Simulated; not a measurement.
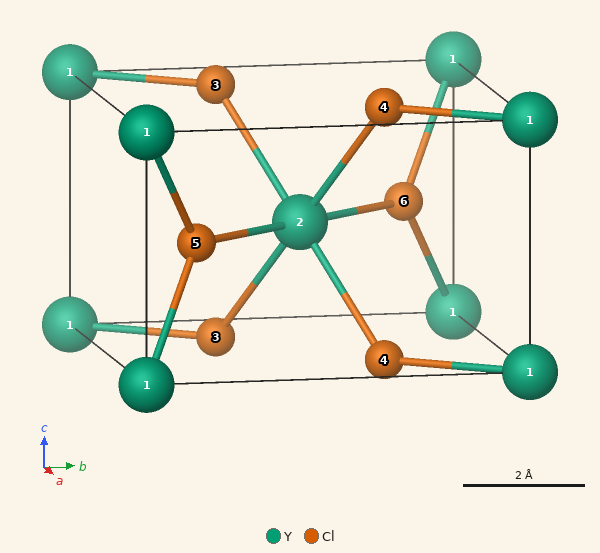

The structure as given in the input (ball-and-stick view of the cell of the calculation, seen slightly off an axis; atoms are numbered from 1 in the order of the input). Near neighbours in the crystal (not all of them lie inside the picture): Y has 6 Cl at 2.73 to 2.79 Å; Cl has 3 Y at 2.73 to 2.79 Å.

# Run report: YCl₂, single-point calculation

YCl₂ (Pnnm, 6 atoms in the cell), computed with DFT, PBE, plane waves, PAW, no spin polarisation.

The structure is a generated one, with these elements put on the sites of a known structure type; it need not be a known phase. Figures and captions count atoms from 1; the log counts them from 0 in places.

Input
```yaml
crystal:
  lattice:
    - [6.300741, 0.0, 0.0]
    - [0.0, 6.492591, 0.0]
    - [0.0, 0.0, 4.240884]
  atoms:
    - { symbol: "Y", position: [0.0, 0.0, 0.0] }
    - { symbol: "Y", position: [0.5, 0.5, 0.5] }
    - { symbol: Cl, position: [0.275, 0.325, 0.0] }
    - { symbol: Cl, position: [0.725, 0.675, 0.0] }
    - { symbol: Cl, position: [0.775, 0.175, 0.5] }
    - { symbol: Cl, position: [0.225, 0.825, 0.5] }
  symmetry: { tolerance: 0.0003 }
kpoints:
  mp_grid: { grid: [3, 3, 4], shift: [0, 0, 0] }
magnetization:
  spin_polarized: false
scf:
  occupations: { method: tetrahedron }
hamiltonian:
  pseudopotentials: { kind: paw }
  xc: pbe
basis:
  ecutwfc: 420
output:
  forces: true
  stress: true
  eigenvalues: true
accuracy: low
```

Run as:
```bash
dft run input.yaml --threads 1 --pin off --max-ram 2560MiB --backend cpu --events-out ev --progress --plain --runs-dir out
```

Log
```
Warning: output.forces, output.stress, relax.cell or npt_langevin: where a Kohn–Sham band that disperses or a degenerate level is filled in part under the method tetrahedron, the forces or the stress that this run publishes need not agree with its energy (scf.occupations.method in the input reference, under Limitations); prefer a smearing scheme for the forces or the stress
band count auto-derived: 32 (N_el = 50.0; filled up to band 25; 31 by the electrons, moments and atoms)
Engine: dft, aarch64-unknown-linux-gnu
Pseudopotentials: kind: paw
Pseudopotential: Y, paw, valence charge 11, recommended cutoff 420 eV (normal), Y.paw
Pseudopotential: Cl, paw, valence charge 7, recommended cutoff 420 eV (normal), Cl.paw
Functional definition: PBE
  parameter kappa = 0.804
  parameter beta = 0.06672455060314922
  exchange = pbe_x(kappa = kappa, mu = beta*pi^2/3)
  correlation = pbe_c(beta = beta)
Crystal: 6 atoms, lattice volume = 173.487 Å³
Basis set: ecut = 420 eV, 3375 PW (Γ), exchange–correlation on 90×90×60 points (8 copies of the dense FFT grid, shifted against one another)
Bands: 32, of which v1, the nominal top of the filled ones, is band 25 counted from 1 (24 counted from 0)
Symmetry: 8 space group operations
Space group: Pnnm (ITA 58), of the structure as read, at distance tolerance 1.7e-3 Å
k-points: 12 of 36
Non-local potential: Y, projectors of the file, l = 0: 3, l = 1: 2, l = 2: 2, l = 3: 1
Non-local potential: Cl, projectors of the file, l = 0: 2, l = 1: 2, l = 2: 2
PAW form: soft (Blöchl's): semilocal exchange-correlation on the pseudo side does not see the compensation charge
PAW one-centre angular grid: Y, 590 points (default); XC on 64 Gauss nodes
PAW one-centre angular grid: Cl, 110 points (default); XC on 64 Gauss nodes
Initial density: superposition of atomic densities (neutral atoms: chi_scale 0, normalization atom), corrected by the library's trained network
Initial wavefunctions: pseudopotential atomic-orbital guess
Functional: x = pbe(κ = 0.804, μ = 0.2195149727645171), c = pbe(β = 0.06672455060314922)
SCF iter   1: F=—  HF=-12026.104309 eV  |F-HF|=—  |Δ(HF+E_count)|=         —  Δρ=4.26e-3  dr2=4.79e-2  ethr=1.77e-3  ⟨swp⟩=6.5  Hψ=1620  notcnv=0
preconditioner: auto → Kerker (q_TF=auto, 2.217 Å⁻¹)  [metal: no gap  n_scr=38 (ndim 8)  ℏωp=14.4 eV  f_vac=0.050]
SCF iter   2: F=—  HF=-12026.096529 eV  |F-HF|=—  |Δ(HF+E_count)|=   7.78e-3  Δρ=2.36e-3  dr2=1.49e-2  ethr=9.58e-5  ⟨swp⟩=2.1  Hψ=573  notcnv=0  defer=13
SCF iter   3: F=—  HF=-12026.093872 eV  |F-HF|=—  |Δ(HF+E_count)|=   2.66e-3  Δρ=5.66e-4  dr2=9.64e-4  ethr=2.98e-5  ⟨swp⟩=2.8  Hψ=622  notcnv=0  defer=13
SCF iter   4: F=—  HF=-12026.093999 eV  |F-HF|=—  |Δ(HF+E_count)|=   1.28e-4  Δρ=1.60e-4  dr2=6.89e-5  ethr=1.93e-6  ⟨swp⟩=3.2  Hψ=725  notcnv=0  defer=13
SCF iter   5: F=—  HF=-12026.094048 eV  |F-HF|=—  |Δ(HF+E_count)|=   4.88e-5  Δρ=4.41e-5  dr2=4.96e-6  ethr=1.38e-7  ⟨swp⟩=2.4  Hψ=604  notcnv=0  defer=13
SCF iter   6: F=—  HF=-12026.094052 eV  |F-HF|=—  |Δ(HF+E_count)|=   3.39e-6  Δρ=1.20e-5  dr2=4.68e-7  ethr=9.92e-9  ⟨swp⟩=2.9  Hψ=643  notcnv=0  defer=13
SCF iter   7: F=-12026.094053 eV  HF=-12026.094053 eV  |F-HF|=8.85e-8  |Δ(HF+E_count)|=   1.01e-6  Δρ=4.10e-6  dr2=8.37e-8  ethr=2.00e-10  ⟨swp⟩=7.2  Hψ=1461  notcnv=0
SCF 1 converged in 7 iterations: F = -12026.094053 eV  dr2 = 8.37e-8
  greatest PAW one-centre occupation: 0.992 electrons in one spin orbital (limit 2), on the Y atom at site 1 (counted from 0), in its partial waves of l = 0
SCF converged after 7 iterations
Stability not checked: this state was not tested for a lower state beside it, because cold or Methfessel-Paxton smearing, or corrected tetrahedra, fill the levels in a way that the test cannot read (fill_not_monotonic; see scf.lower_state_search)
Free energy (F): -12026.094053 eV
Harris-Foulkes:  -12026.094053 eV  (|F-HF|=8.85e-8)
Internal energy: -12026.074998 eV  (E = F + TS)
E sigma→0 (E₀):  -12026.094053 eV
Entropy (-TS):   -0.019055 eV (-3.176 meV/atom)
Fermi energy:    7.707199 eV
--- Per-component energies (eV) ---
  E_band       = -394.096933
  E_kinetic    = 1256.420768
  E_local      = -2583.885039  (includes V_loc(G=0)·N_el)
  E_nonlocal   = 213.473284
  E_hartree    = 850.281663
  E_xc         = -775.310744
  E_vxc        = -886.490747  (∫ρ·V_xc dr)
  E_paw        = -8288.222541  (= ΣΔE_a)
  E_vpaw       = -94.171783  (= ΣTr[D̂ρ^β])
  E_aug_tail   = 0.000363  (compensation charges beyond the density's cutoff)
  E_ewald      = -2698.832751
  E_smearing   = -0.019055  (= −TS)
  E_closure    = 0.000000  (closes the sum)
  Σ components = -12026.094053   (vs F -12026.094053, Δ=0.00e0)
--- Forces (eV/Å), atoms counted from 1 ---
  atom   1  Y      0.00000000     0.00000000     0.00000000
  atom   2  Y      0.00000000     0.00000000     0.00000000
  atom   3  Cl     0.01008267    -0.02511095     0.00000000
  atom   4  Cl    -0.01008267     0.02511095     0.00000000
  atom   5  Cl     0.01008267     0.02511095     0.00000000
  atom   6  Cl    -0.01008267    -0.02511095     0.00000000
  max |Σ_I F_I| component: 6.94e-18 eV/Å
--- Stress (GPa, compression-positive) ---
       -0.910761       0.000000       0.000000
        0.000000      -0.391963       0.000000
        0.000000       0.000000      -4.555427
  P = ⅓ Tr σ = -1.9527 GPa (-19.527 kbar)
--- Band table (eV; the first three rows and the last of 12) ---
  k-point 0: bands = ["-37.0123", "-37.0108", "-17.1505", "-17.1489", "-17.0277", "-17.0186", "-17.0062", "-17.0050", "-10.7367", "-10.4108", "-10.1915", "-10.1822", "-0.4804", "0.2035", "0.5913", "0.9480", "0.9850", "1.0183", "1.2470", "1.2775", "1.8843", "2.1103", "2.1121", "2.3081", "7.0555", "7.4499", "7.8664", "8.0102", "8.1550", "8.2048", "8.8534", "9.5922"]
  k-point 1: bands = ["-37.0106", "-37.0095", "-17.1424", "-17.1410", "-17.0878", "-17.0821", "-16.9910", "-16.9898", "-10.5779", "-10.3433", "-10.2504", "-10.2439", "-0.1705", "0.3389", "0.7050", "0.8065", "0.8599", "0.8607", "1.2092", "1.3940", "1.4208", "1.8922", "1.9051", "2.0961", "7.6631", "7.9400", "7.9530", "8.1011", "8.2144", "8.8686", "8.9547", "9.5419"]
  k-point 2: bands = ["-37.0085", "-37.0085", "-17.1451", "-17.1451", "-17.1344", "-17.1344", "-16.9743", "-16.9743", "-10.3477", "-10.3477", "-10.3075", "-10.3075", "0.3714", "0.3714", "0.5019", "0.5019", "0.9308", "0.9308", "1.1909", "1.1909", "1.4927", "1.4927", "1.8042", "1.8042", "8.2212", "8.2212", "8.2263", "8.2263", "8.6225", "8.6225", "9.6005", "9.6005"]
  k-point 11: bands = ["-37.0085", "-37.0085", "-17.1710", "-17.1450", "-17.1348", "-17.1082", "-16.9745", "-16.9744", "-10.4182", "-10.3358", "-10.3173", "-10.2347", "0.0505", "0.1509", "0.4816", "0.5801", "0.8850", "1.0225", "1.0708", "1.1786", "1.7389", "1.8677", "1.9534", "1.9702", "7.6171", "7.8699", "8.0999", "8.5844", "8.8149", "8.9700", "9.5796", "9.6801"]
```

Results in brief

```json
{"quantity": "outcome", "value": "converged"}
{"quantity": "space group (tolerance 0.01 Å)", "value": "Pnnm (58)"}
{"quantity": "electrons treated", "value": "50"}
{"quantity": "free energy", "value": "−12026.0941 eV"}
{"quantity": "Fermi energy", "value": "7.707 eV"}
{"quantity": "pressure", "value": "−1.95 GPa"}
{"quantity": "largest force (length of the vector)", "value": "0.027 eV/Å"}
{"quantity": "hardware", "value": "1 thread of Arm Neoverse V2, 24 GiB of memory available, shared host"}
{"quantity": "wall time", "value": "3.6 s"}
{"quantity": "peak memory", "value": "0.37 GiB"}
```

Remarks

Settings chosen away from the usual ones: scf.occupations.method set to tetrahedron (from fermi_dirac); accuracy set to low. These settings are looser than, or depart from, a standard set-up, so the numbers are not reference values for this system. The program warns: forces and stress from tetrahedron occupations may miss the slope of the energy. The input asks for low accuracy.
